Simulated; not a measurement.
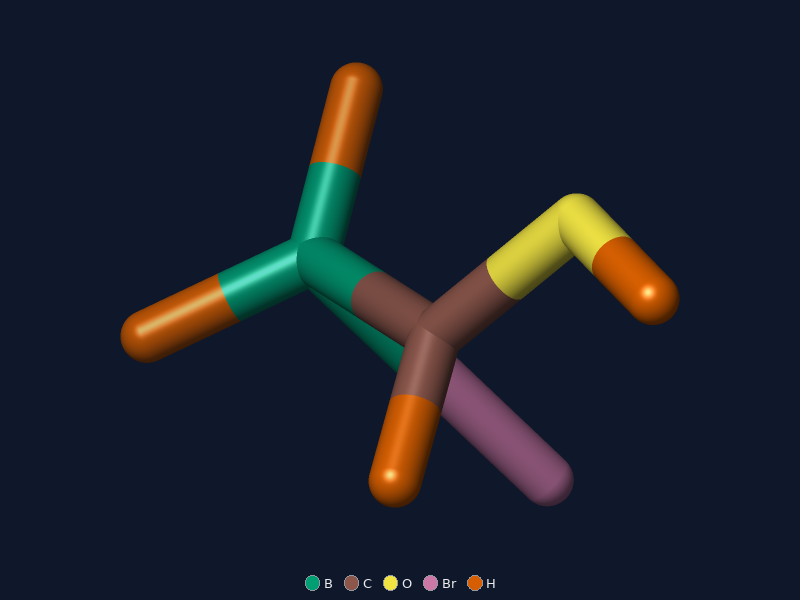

Starting geometry of the run.

Input file:

```yaml
crystal:
  periodic: [false, false, false]
  atoms:
    - {symbol: B, position_ang: [-0.224964, 1.050704, -0.240526]}
    - {symbol: C, position_ang: [0.124052, -0.325628, 0.380177]}
    - {symbol: O, position_ang: [1.258026, -0.944030, 0.121693]}
    - {symbol: Br, position_ang: [-1.385295, -0.461196, -1.293632]}
    - {symbol: H, position_ang: [0.563351, 1.523420, -1.000766]}
    - {symbol: H, position_ang: [-1.010722, 1.726130, 0.352782]}
    - {symbol: H, position_ang: [-0.492341, -0.783014, 1.154372]}
    - {symbol: H, position_ang: [1.259993, -1.843486, 0.470099]}
basis:
  gaussian: {orbitals: "6-31G*"}
hamiltonian: {xc: {name: PBE}, dispersion: d3bjatm}
md: {timestep: 0.5 fs, n_steps: 30, ensemble: nvt_langevin, temperature: 1500, initial_velocities: maxwell_boltzmann, friction: 0.01, seed: 966}
```

Command:

```sh
dft run in.yaml --threads 2 --pin off --events-out ev --progress --plain --max-ram 4352MiB
```

Output (its end):

```
mean field -73846.62292676 eV, -2713.8133375197 hartree, gradient 1.7e-5 eV, S^2 0.000000; 1 other end points of the search recorded, 0 dependent functions left out
the calculation of the forces begins
reference -73846.62295183 eV, -2713.8133384411 hartree; 29, 29 occupied and 59, 59 virtual orbitals, 977 factors
md step    30: t =    15.00 fs  T =   724.4 K  F+E_penalty+E_count = -73846.77797910 eV  E_kin = 0.749081 eV  (29 SCF iters, 3 dispersion substeps)
Total energy: -73846.77800417 eV, -2713.8190365093 hartree
Atom 0 at    -0.333008     1.228839    -0.450834 Å, force     0.276025    -1.123048     1.694826 eV/Å
Atom 1 at     0.182295    -0.202488     0.460384 Å, force     1.012378     0.145446    -2.849804 eV/Å
Atom 2 at     1.333184    -0.958557     0.147540 Å, force    -0.588951     2.143680    -0.399991 eV/Å
Atom 3 at    -1.374020    -0.478122    -1.258948 Å, force     0.216266     0.059123    -0.240208 eV/Å
Atom 4 at     0.557198     1.662685    -1.140430 Å, force    -0.206418    -0.168432    -0.083412 eV/Å
Atom 5 at    -1.271271     1.925685    -0.028701 Å, force     0.866727    -0.457311    -0.019091 eV/Å
Atom 6 at    -0.386061    -0.868065     1.051186 Å, force    -1.544780    -0.197682     1.466184 eV/Å
Atom 7 at     1.055872    -1.748877    -0.355003 Å, force    -0.031247    -0.401776     0.431495 eV/Å
Dipole moment:     0.019871    -0.507689     0.144393 e Å
```

The calculation finished and met its thresholds.

The calculation behind this (8 atoms in its input) took 35 s on 2 threads of Arm Neoverse V2. The host was shared, so the time is rough. The program was a development build.
